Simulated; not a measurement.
# TiTe2 in the CdI2 structure: does it carry moments?

Several magnetic starts are tried on TiTe2 in the CdI2 structure.

Program: an electronic-structure code. Level of theory: PBE with U = 2.4 eV on Ti d; plane waves, collinear spin, no spin–orbit coupling. Results are calculated unless marked as measured.

**1. Starting point**

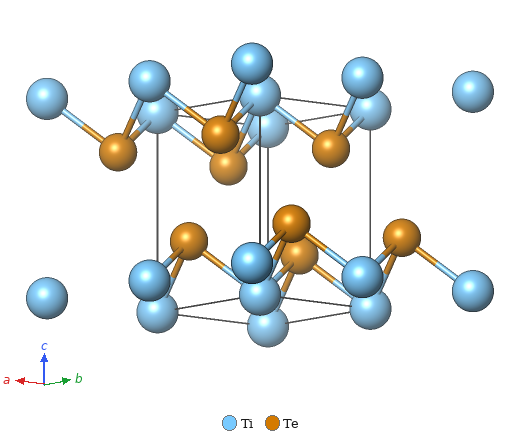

Start, viewed from a free direction; titanium blue, tellurium orange. 2×2×1 cells are drawn. Bonds to atoms that aren't drawn are left out. Some periodic images of atoms are drawn too.

As a file:

```cif
data_structure
_symmetry_space_group_name_H-M 'P-3m1'
_symmetry_Int_Tables_number 164
_cell_length_a 3.7138
_cell_length_b 3.7138
_cell_length_c 6.2206
_cell_angle_alpha 90.000
_cell_angle_beta 90.000
_cell_angle_gamma 120.000
_cell_volume 74.30
loop_
_atom_site_label
_atom_site_type_symbol
_atom_site_symmetry_multiplicity
_atom_site_Wyckoff_symbol
_atom_site_fract_x
_atom_site_fract_y
_atom_site_fract_z
_atom_site_occupancy
Ti1 Ti 1 a 0.00000 0.00000 0.00000 1
Te1 Te 2 d 0.33333 0.66667 0.27367 1
```

This cell was built for the study (CdI2 prototype, lattice guessed from radii), not taken from an experiment; the compound need not form in this structure.

The cell was relaxed beforehand under PBEsol with U = 3 eV on Ti d, D3(BJ) dispersion, from parallel moments.

**2. Probe run**

One run in the crystal's own cell, under PBE with U = 2.4 eV on Ti d, shows which elements keep a moment. Transition or f elements with 0.3 μB or more enter the spin model; moments induced on other atoms do not.

File input.yaml:

```yaml
crystal:
  lattice:
    - [3.7138148823, 0.0, 0.0]
    - [-1.8569074412, 3.216258033, 0.0]
    - [0.0, 0.0, 6.2205517997]
  atoms:
    - { symbol: Ti, position: [0.0, 0.0, 0.0], spin: 1.0 }
    - { symbol: Te, position: [0.33333333, 0.66666667, 0.27366575] }
    - { symbol: Te, position: [0.66666667, 0.33333333, 0.72633425] }
magnetization:
  spin_polarized: true
kpoints:
  mp_grid: { grid: [8, 8, 4] }
hamiltonian:
  xc: pbe
  hubbard: { sites: [{ species: Ti, l: d, u_eff: 2.4 }] }
scf:
  occupations: { method: fermi_dirac, width: 0.05 }
output:
  eigenvalues: true
```

Command:

```bash
$ dft run input.yaml --threads 1 --pin off --max-ram 3072MiB --backend cpu --events-out ev --progress --plain --runs-dir out
```

Numbers of over 12 decimals in the logs are rounded to 6 here.

What it wrote:

```text
Ti: projections on atomic orbitals take those of the free atom [Ne] 3s2 3p6 3d2 4s2, of charge +0.00 (hamiltonian.pseudopotentials.projection_atoms); the dataset's partial waves leave at most 4.1e-7 of an orbital's norm unspanned inside its sphere
Te: projections on atomic orbitals take those of the free atom [Kr] 4d10 5s2 5p4, of charge +0.00 (hamiltonian.pseudopotentials.projection_atoms); the dataset's partial waves leave at most 7.8e-6 of an orbital's norm unspanned inside its sphere
Engine: dft, x86_64-unknown-linux-gnu
Pseudopotentials: kind: paw
Pseudopotential: Ti, paw, valence charge 12, recommended cutoff 420 eV (normal), Ti.paw
Pseudopotential: Te, paw, valence charge 16, recommended cutoff 420 eV (normal), Te.paw
Functional definition: PBE
  parameter kappa = 0.804
  parameter beta = 0.066725
  exchange = pbe_x(kappa = kappa, mu = beta*pi^2/3)
  correlation = pbe_c(beta = beta)
Crystal: 3 atoms, lattice volume = 74.302 Å³
Basis set: ecut = 420 eV, 1449 PW (Γ)
Bands: 27, of which v1, the nominal top of the filled ones, is band 22 counted from 1 (21 counted from 0)
Symmetry: 12 space group operations
Space group: P-3m1 (ITA 164), of the structure as read, at distance tolerance 4.2e-5 Å
Magnetic group: BNS 164.85 (UNI 1315), of the structure as read, at distance tolerance 4.2e-5 Å
k-points: 35 of 256
Non-local potential: Ti, projectors of the file, l = 0: 3, l = 1: 2, l = 2: 3, l = 3: 1
Non-local potential: Te, projectors of the file, l = 0: 2, l = 1: 2, l = 2: 2, l = 3: 2
PAW form: soft (Blöchl's): semilocal exchange-correlation on the pseudo side does not see the compensation charge
PAW one-centre angular grid: Ti, 590 points (default); XC on 64 Gauss nodes
PAW one-centre angular grid: Te, 590 points (default); XC on 64 Gauss nodes
Initial density: superposition of atomic densities (chi_scale 0.1, normalization cell)
Starting moments: Σ|m| = 1 μB on 1 of 3 sites
Initial wavefunctions: pseudopotential atomic-orbital guess
Functional: x = pbe(κ = 0.804, μ = 0.219515), c = pbe(β = 0.066725)
iter 1 solved again at ethr=2.51e-3 eV; its pass at ethr=3.10e-3 eV (dr2=1.11e0 eV) is discarded
SCF iter   1: F=—  HF=-16459.185405 eV  |F-HF|=—  |Δ(HF+E_count)|=         —  Δρ=3.15e-2 (↑3.15e-2 ↓1.61e-2)  dr2=1.11e0  dr2_m=2.33e-1  M=0.297 μB ∫|m|=0.748 μB  β_m=0.30  ethr=2.51e-3  ⟨swp⟩=1.0  Hψ=10864  notcnv=0
preconditioner: auto → Kerker (q_TF=auto, 2.500 Å⁻¹)  [metal: Δε(μ)=0.053 eV  Ē_g=6.901 eV  σ=0.050 eV  W_gap=0.26  n_scr=22 (ndim 8)  ℏωp=17.2 eV  f_vac=0.000  D(μ)=1.28/eV (n_scr^D=2)]
spin=Collinear: Kerker preconditioning applied to the charge; magnetization (m = ρ↑ − ρ↓) channel mixes plain (no charge-response kernel on spin).
[...]
SCF iter  21: F=-16459.227155 eV  HF=-16459.227155 eV  |F-HF|=3.73e-9  |Δ(HF+E_count)|=   2.20e-8  Δρ=1.13e-6 (↑1.13e-6 ↓8.60e-7)  dr2=4.34e-9  dr2_m=9.32e-11  M=0.115 μB ∫|m|=0.220 μB  β_m=1.00  ethr=6.47e-12  ⟨swp⟩=1.1  Hψ=5957  notcnv=0
SCF iter  22: F=-16459.227155 eV  HF=-16459.227155 eV  |F-HF|=7.28e-12  |Δ(HF+E_count)|=  2.22e-10  Δρ=1.44e-7 (↑1.44e-7 ↓1.24e-7)  dr2=2.81e-11  dr2_m=5.42e-12  M=0.115 μB ∫|m|=0.220 μB  ethr=6.47e-12  ⟨swp⟩=1.0  Hψ=4661  notcnv=0
SCF 1 converged in 22 iterations: F = -16459.227155 eV  dr2 = 2.81e-11
[...]
Symmetry: 4 space group operations
k-points: 78 of 256
[...]
Starting moments: Σ|m| = 1 μB on 1 of 3 sites; this step starts from the density that it was given
[...]
spin=Collinear: Kerker preconditioning applied to the charge; magnetization (m = ρ↑ − ρ↓) channel mixes plain (no charge-response kernel on spin).
[...]
SCF 2 converged in 8 iterations: F = -16459.227155 eV  dr2 = 3.19e-11
an SCF from another whole filling of 1 corrected shell (1 electron), with 8 of the crystal's symmetry operations given up (78 k-points in place of 35), reached no lower state that the run goes on to. This is no proof of a minimum. Whole fillings of corrected shells: 1 of 1 tried, 0 with no close
SCF converged after 22 iterations
Magnetization: 0.1153 μB (22.0577 up, 21.9423 down)
Absolute magnetization: 0.2204 μB (∫|ρ↑−ρ↓|, with the PAW one-centre terms)
Spin contamination: 0.0048 ħ² per cell (⟨S²⟩ above its minimum at these occupations)
Per-site moments (μB) at R_I (Å): [(0.131950, 1.129337), (-0.017588, 1.129337), (-0.017588, 1.129337)]
Free energy (F): -16459.227155 eV
Harris-Foulkes:  -16459.227155 eV  (|F-HF|=7.28e-12)
Internal energy: -16459.219325 eV  (E = F + TS)
E sigma→0 (E₀):  -16459.223240 eV
Entropy (-TS):   -0.007830 eV (-2.610 meV/atom)
Fermi energy:    11.804177 eV
--- Per-component energies (eV) ---
  E_band       = -616.807969
  E_kinetic    = 635.915443
  E_local      = -3140.231588  (includes V_loc(G=0)·N_el)
  E_nonlocal   = -612.332365
  E_hartree    = 1881.205245
  E_xc         = -348.061727
  E_vxc        = -332.997429  (∫ρ·V_xc dr)
  E_hubbard    = 2.282635  (on-site DFT+U / exact-exchange correction)
  E_vhub       = 1.158763  (the Hubbard potential's part of the band-sum identity)
  E_paw        = -10372.357881  (= ΣΔE_a)
  E_vpaw       = -930.731192  (= ΣTr[D̂ρ^β])
  E_aug_tail   = -0.000235  (compensation charges beyond the density's cutoff)
  E_ewald      = -4505.638851
  E_smearing   = -0.007830  (= −TS)
  E_closure    = -0.000000  (closes the sum)
  Σ components = -16459.227155   (vs F -16459.227155, Δ=0.00e0)
--- Band table (eV; the first three rows and the last of 70) ---
  k-point 0 ↑: bands = [... 18 lower, 9.8152, 12.0757, 12.0757, 12.1760, 12.6174, 12.8148, 12.8148, 14.5743, ... 1 higher]
  k-point 1 ↑: bands = [... 18 lower, 9.8670, 10.7417, 12.0693, 12.0693, 12.5452, 12.5452, 12.8924, 14.9134, ... 1 higher]
  k-point 2 ↑: bands = [... 18 lower, 9.9236, 9.9236, 12.0707, 12.0707, 12.3118, 12.3118, 12.9544, 15.2231, ... 1 higher]
  k-point 34 ↓: bands = [... 18 lower, 8.2140, 8.2614, 9.7458, 10.0464, 12.6964, 13.1237, 13.2619, 14.3290, ... 1 higher]
Occupation matrices written to <dir>
```

Run time: 83 s. Hardware: 1 thread of Intel Xeon 6975P-C (Granite Rapids), shared host; peak memory 1 GiB.

In the SCF lines HF is the Harris–Foulkes energy and dr2 the Hartree energy of the density residual, in eV; the loop may stop once dr2 is under the threshold and the program's other checks hold. Hψ counts applications of the Hamiltonian.

Spin moment in the sphere by atom:

| atom | spin moment in the sphere (μB) |
| --- | --- |
| Ti1 | 0.132 |
| Te2 | -0.018 |
| Te3 | -0.018 |

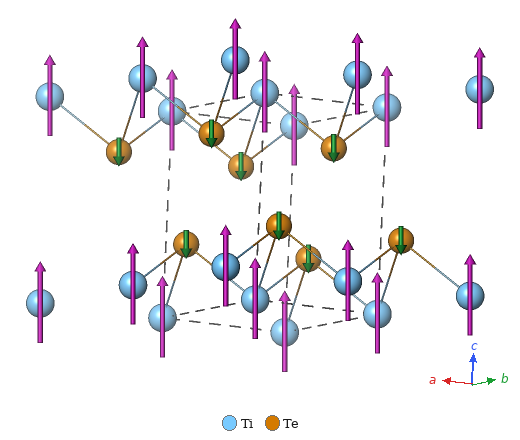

Spin moment in the sphere as arrows, the longest 0.132 μB. Up and down stand for the sign. Arrows give size and sign along the axis of quantisation, drawn up and down the page. Each arrow also spans its atom, so small moments look longer than they are. The two directions have two colours. Bonds to atoms that aren't drawn are left out. 2×2×1 cells are drawn. Some periodic images of atoms are drawn too.

The run ends weakly magnetic; no element reaches 0.3 μB.

**3. Parallel start**

The parallel start is run again with a narrower occupation width, which is kinder to small moments.

Edit input.yaml of step 2 so:

```diff
@@ -17,3 +17,3 @@
 scf:
-  occupations: { method: fermi_dirac, width: 0.05 }
+  occupations: { method: fermi_dirac, width: 0.04 }
 output:
```

What it wrote:

```text
[...]
Crystal: 3 atoms, lattice volume = 74.302 Å³
Basis set: ecut = 420 eV, 1449 PW (Γ)
Bands: 27, of which v1, the nominal top of the filled ones, is band 22 counted from 1 (21 counted from 0)
Symmetry: 12 space group operations
[...]
k-points: 35 of 256
[...]
Starting moments: Σ|m| = 1 μB on 1 of 3 sites
[...]
SCF iter  21: F=-16459.225797 eV  HF=-16459.225797 eV  |F-HF|=3.02e-9  |Δ(HF+E_count)|=   7.27e-9  Δρ=9.01e-7 (↑7.40e-7 ↓9.01e-7)  dr2=3.32e-9  dr2_m=3.46e-11  M=0.131 μB ∫|m|=0.250 μB  ethr=1.32e-12  ⟨swp⟩=1.1  Hψ=6010  notcnv=0
SCF 1 converged in 21 iterations: F = -16459.225797 eV  dr2 = 3.32e-9
[...]
Symmetry: 4 space group operations
k-points: 78 of 256
[...]
SCF 2 converged in 7 iterations: F = -16459.225797 eV  dr2 = 2.76e-10
[...]
SCF converged after 21 iterations
Magnetization: 0.1313 μB (22.0656 up, 21.9344 down)
Absolute magnetization: 0.2511 μB (∫|ρ↑−ρ↓|, with the PAW one-centre terms)
[...]
Per-site moments (μB) at R_I (Å): [(0.150227, 1.129337), (-0.020049, 1.129337), (-0.020049, 1.129337)]
Free energy (F): -16459.225797 eV
[...]
Internal energy: -16459.221179 eV  (E = F + TS)
E sigma→0 (E₀):  -16459.223488 eV
Entropy (-TS):   -0.004618 eV (-1.539 meV/atom)
Fermi energy:    11.803863 eV
[...]
--- Band table (eV; the first three rows and the last of 70) ---
  k-point 0 ↑: bands = [... 18 lower, 9.8135, 12.0542, 12.0542, 12.1629, 12.6184, 12.8164, 12.8164, 14.5737, ... 1 higher]
  k-point 1 ↑: bands = [... 18 lower, 9.8653, 10.7388, 12.0481, 12.0481, 12.5465, 12.5465, 12.8824, 14.9129, ... 1 higher]
  k-point 2 ↑: bands = [... 18 lower, 9.9217, 9.9217, 12.0493, 12.0493, 12.3134, 12.3134, 12.9426, 15.2226, ... 1 higher]
  k-point 34 ↓: bands = [... 18 lower, 8.2148, 8.2634, 9.7493, 10.0491, 12.7124, 13.1416, 13.2781, 14.3337, ... 1 higher]
Occupation matrices written to <dir>
```

Wall time 65 s (1 thread); peak memory 1 GiB.

Spin moment in the sphere by atom:

| atom | spin moment in the sphere (μB) |
| --- | --- |
| Ti1 | 0.150 |
| Te2 | -0.020 |
| Te3 | -0.020 |

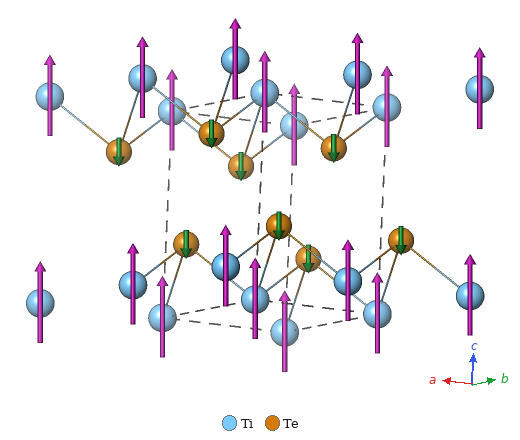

Spin moment in the sphere as arrows, the longest 0.150 μB. Up and down stand for the sign. Arrows give size and sign along the axis of quantisation, drawn up and down the page. Each arrow also spans its atom, so small moments look longer than they are. The two directions have two colours. Bonds to atoms that aren't drawn are left out. 2×2×1 cells are drawn. Some periodic images of atoms are drawn too.

The run ends ferromagnetic.

**4. Compensated q=(0,0,1/2) +− start**

Some crystals lose a parallel moment but keep an opposed one, so this pattern is tried.

input.yaml, the sections that differ from step 3:

```yaml
crystal:
  lattice:
    - [3.7138148823, 0.0, 0.0]
    - [-1.8569074412, 3.216258033, 0.0]
    - [0.0, 0.0, 12.4411035994]
  atoms:
    - { symbol: Ti, position: [0.0, 0.0, 0.0], spin: 1.0 }
    - { symbol: Ti, position: [0.0, 0.0, 0.5], spin: -1.0 }
    - { symbol: Te, position: [0.33333333, 0.66666667, 0.136832875] }
    - { symbol: Te, position: [0.33333333, 0.66666667, 0.636832875] }
    - { symbol: Te, position: [0.66666667, 0.33333333, 0.363167125] }
    - { symbol: Te, position: [0.66666667, 0.33333333, 0.863167125] }
kpoints:
  mp_grid: { grid: [8, 8, 2] }
output:
  eigenvalues: true
  write_density: true
  write_potential: true
  elf: true
  volumetric_format: npy
# magnetization, hamiltonian, scf: as in step 3
```

What it wrote:

```text
[...]
Crystal: 6 atoms, lattice volume = 148.604 Å³
Basis set: ecut = 420 eV, 2921 PW (Γ)
Bands: 54, of which v1, the nominal top of the filled ones, is band 44 counted from 1 (43 counted from 0)
Symmetry: 12 space group operations
[...]
k-points: 20 of 128
[...]
Starting moments: Σ|m| = 2 μB on 2 of 6 sites
[...]
k-point 1 ↑: bands = [... 40 lower, 12.0445, 12.0445, 12.4003, 12.4003, 12.5207, 12.5207, 12.5595, 12.5595, ... 6 higher]
  k-point 2 ↑: bands = [... 40 lower, 11.0172, 11.4988, 11.7009, 12.1232, 12.2049, 12.4369, 12.8833, 12.9072, ... 6 higher]
  k-point 19 ↓: bands = [... 40 lower, 9.4039, 9.4196, 9.6856, 9.6863, 12.6457, 12.8543, 13.0079, 13.0403, ... 6 higher]
Occupation matrices written to <dir>
[key lines of the parts left out:]
SCF converged after 22 iterations
Magnetization: 0.0000 μB (44.0000 up, 44.0000 down)
Free energy (F): -32918.453041 eV
Fermi energy:    11.794395 eV
```

It took 13 s on 1 thread; peak memory 0.67 GiB.

Spin moment in the sphere by atom:

| atom | spin moment in the sphere (μB) |
| --- | --- |
| Ti1 | 0.163 |
| Ti2 | -0.163 |
| Te3 | -0.020 |
| Te4 | 0.020 |
| Te5 | 0.020 |
| Te6 | -0.020 |

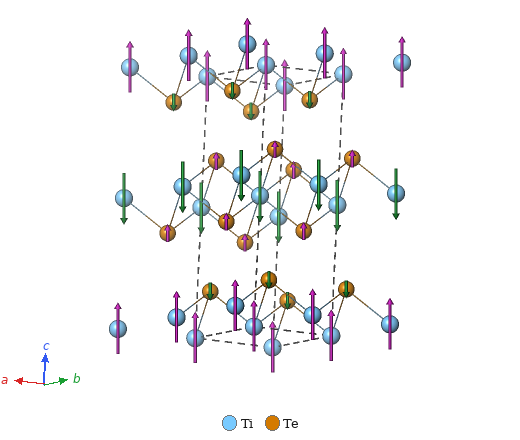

Spin moment in the sphere as arrows, the longest 0.163 μB. Up and down stand for the sign. Arrows give size and sign along the axis of quantisation, drawn up and down the page. Each arrow also spans its atom, so small moments look longer than they are. The two directions have two colours. Bonds to atoms that aren't drawn are left out. 2×2×1 cells are drawn. Some periodic images of atoms are drawn too.

The run ends antiferromagnetic.

**5. Compensated q=(0,1/2,1/2) +− start**

Some crystals lose a parallel moment but keep an opposed one, so this pattern is tried.

This run holds the same structure in another cell (b 3.714 → 7.428 Å, c 12.441 → 7.245 Å, α 90.0 → 59.2°, β 90.0 → 104.9°).

input.yaml, the sections that differ from step 4:

```yaml
crystal:
  lattice:
    - [3.7138148823, 0.0, 0.0]
    - [-3.7138148823, 6.4325160661, 0.0]
    - [-1.8569074412, 3.216258033, 6.2205517997]
  atoms:
    - { symbol: Ti, position: [0.0, 0.0, 0.0], spin: 1.0 }
    - { symbol: Ti, position: [0.0, 0.5, 0.0], spin: -1.0 }
    - { symbol: Te, position: [0.33333333, 0.19650046, 0.27366575] }
    - { symbol: Te, position: [0.33333333, 0.69650046, 0.27366575] }
    - { symbol: Te, position: [0.66666667, 0.80349954, 0.72633425] }
    - { symbol: Te, position: [0.66666667, 0.30349954, 0.72633425] }
kpoints:
  mp_grid: { grid: [10, 5, 10] }
output:
  eigenvalues: true
# magnetization, hamiltonian, scf: as in step 4
```

What it wrote:

```text
[...]
Crystal: 6 atoms, lattice volume = 148.604 Å³
Basis set: ecut = 420 eV, 2897 PW (Γ)
Bands: 54, of which v1, the nominal top of the filled ones, is band 44 counted from 1 (43 counted from 0)
Symmetry: 4 space group operations
[...]
k-points: 141 of 500
[...]
Starting moments: Σ|m| = 2 μB on 2 of 6 sites
[...]
k-point 1 ↑: bands = [... 40 lower, 10.9893, 11.6391, 11.8828, 12.2298, 12.2299, 12.7485, 12.7485, 12.7849, ... 6 higher]
  k-point 2 ↑: bands = [... 40 lower, 10.8063, 11.1732, 11.7446, 12.2251, 12.2251, 12.6143, 12.6143, 12.9254, ... 6 higher]
  k-point 140 ↓: bands = [... 40 lower, 9.3627, 9.4568, 9.8939, 10.1389, 12.5309, 12.7396, 12.8451, 13.2104, ... 6 higher]
Occupation matrices written to <dir>
[key lines of the parts left out:]
SCF converged after 32 iterations
Magnetization: 0.0000 μB (44.0000 up, 44.0000 down)
Free energy (F): -32918.436880 eV
Fermi energy:    11.828378 eV
```

Elapsed: 3.4 min, on 1 thread; peak memory 2.4 GiB.

No atom keeps a moment above 0.05 μB.

The run ends non-magnetic.

**6. What came out**

| Quantity | Value |
| --- | --- |
| start “parallel +” | ferromagnetic, largest moment 0.15 μB, 0.4 meV an atom |
| start “compensated q=(0,0,1/2) +−” | antiferromagnetic, largest moment 0.163 μB, 0.0 meV an atom |
| start “compensated q=(0,1/2,1/2) +−” | non-magnetic, largest moment 0 μB, 3.2 meV an atom |

**Reading.** TiTe2 in the CdI2 structure kept no moment of 0.3 μB in the first parallel run. Of the further starts the lowest ends antiferromagnetic, with moments up to 0.16 μB. Moments of this size hang on the mesh and the occupation width. Energies are taken at zero occupation width, and those of different cells carry their own mesh errors. The cell was built from a prototype and relaxed; a distortion that needs a larger cell, or another structure that the compound may prefer, is not captured.

[Logs and program files are shortened in this print: banners, set-up blocks, solver, clock and traceback lines can be left out without a mark of their own.]

[Logs are printed without paths, hosts, clocks, repeated set-up lines and the standing remarks that a program may print on its own settings, such as how far it seeks lower states.]

[Hosts, paths, dates, database ids (printed as entryN), source tags and the programs' standing remarks are cut or masked in the printed files.]

[Where a cell is said to come from a database of computed structures, the database is the Materials Project.]
